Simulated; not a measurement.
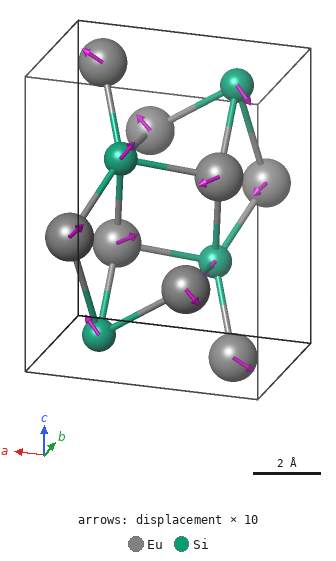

A relaxation of a crystal of Eu$_{2}$Si (a generated structure, set up in Pnma). The starting structure is drawn; purple arrows show the displacements (the part carried along by the change of the cell is left out), 10 times their true length.

The picture is a ball-and-stick view of the cell of the calculation, seen from a free direction.

Theory: DFT r2SCAN, scalar-relativistic, plane waves, PAW. (plane-wave cutoff 500 eV; k-point mesh 4 × 6 × 4; occupations gaussian; smearing width 0.05 eV; collinear spin; cell and atoms relaxed; force threshold 0.005 eV/Å; at most 80 steps)

### Describe the change and its energy.

The largest moves relative to the cell, 0.077 Å, are those of Eu atoms. Largest moves by element: Eu 0.077 Å, Si 0.076 Å. Cell: a 7.355 → 7.605 Å (+3.4 %), b 4.991 → 4.902 Å (−1.8 %), c 9.478 → 9.399 Å (−0.8 %). Volume +0.7 %. Near-neighbour distances that change, for instance: Eu–Si 3.666 → 3.605 Å, Eu–Si 3.239 → 3.274 Å, Eu–Eu 3.560 → 3.593 Å, Eu–Si 3.164 → 3.185 Å. Among the angles between lasting bonds that change: Si–Eu–Si 100.8° → 96.9°, Si–Eu–Si 95.4° → 99.1°, Si–Eu–Si 160.5° → 157.9°. The space group stays Pnma (No. 62). After 6 accepted moves (7 points after the start) the energy has fallen by 1.8 meV per atom. Largest force component: 0.044 eV/Å at the start, 0.0038 eV/Å at the end. The pressure goes from −0.11 to 0.00 GPa. The SCF was repeated once at an unchanged geometry on a basis and grid sized afresh for the cell, which shifted the energy by 0.2 meV per atom at most.

Limits of the set-up: 4f states are treated without a Hubbard U.

Cost: the r2SCAN cell relaxation behind this (12 atoms in its input) took 14 min of wall time on 8 threads of Arm Neoverse V2, with a peak memory of 4.9 GiB. Launch command: `dft run input.yaml --threads 8 --pin off --max-ram 14336MiB --backend cpu --events-out ev --progress --plain --runs-dir out`. The host was shared with other jobs. The program was a development build.
